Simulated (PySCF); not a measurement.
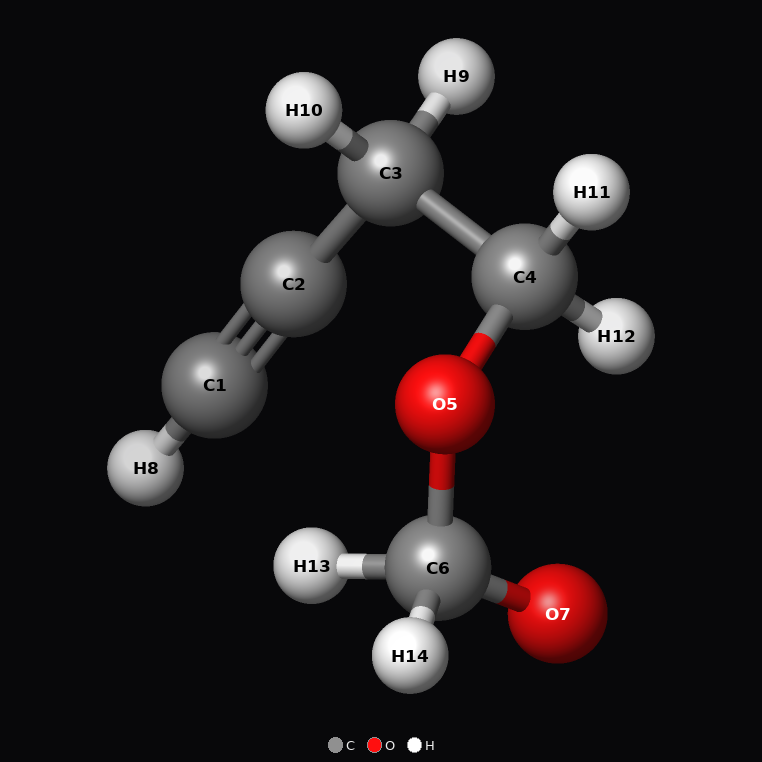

Charge 0, doublet. Computed geometry: GFN2-xTB optimisation. No frequency run is at hand to confirm it as a minimum. Level of theory: UKS B3LYP, pcH-1 on C H O, non-relativistic (PySCF 2.14.0). Fermi-contact and spin-dipolar terms alone, no spin-orbit part.

Which nucleus has the largest dipolar (anisotropic) hyperfine coupling?

Answer. 17O at O7: principal values −212.9, 105.1, 107.8 MHz.

List the isotropic and dipolar parts for the nuclei with the largest dipolar parts, one of each equivalent set.

```
atom  isotope  a_iso (MHz)    dipolar part (MHz)
  O7      17O        −42.4  −212.9, 105.1, 107.8
  O5      17O          1.8       −19.2, 9.5, 9.8
 H13       1H        457.3      −9.8, −5.3, 15.1
 H14       1H        270.5      −7.8, −4.7, 12.5
  C6      13C        −63.2        −9.4, 1.9, 7.5
 H12       1H          0.4       −4.7, −3.9, 8.6
  C1      13C          1.9       −1.9, −1.6, 3.5
 H11       1H         13.1       −1.8, −1.6, 3.4
```

The PySCF run behind this (14 atoms in its input) took 51 s of wall time on one thread of Arm Neoverse V2, with a peak memory of 0.92 GiB. The host was shared with other jobs.
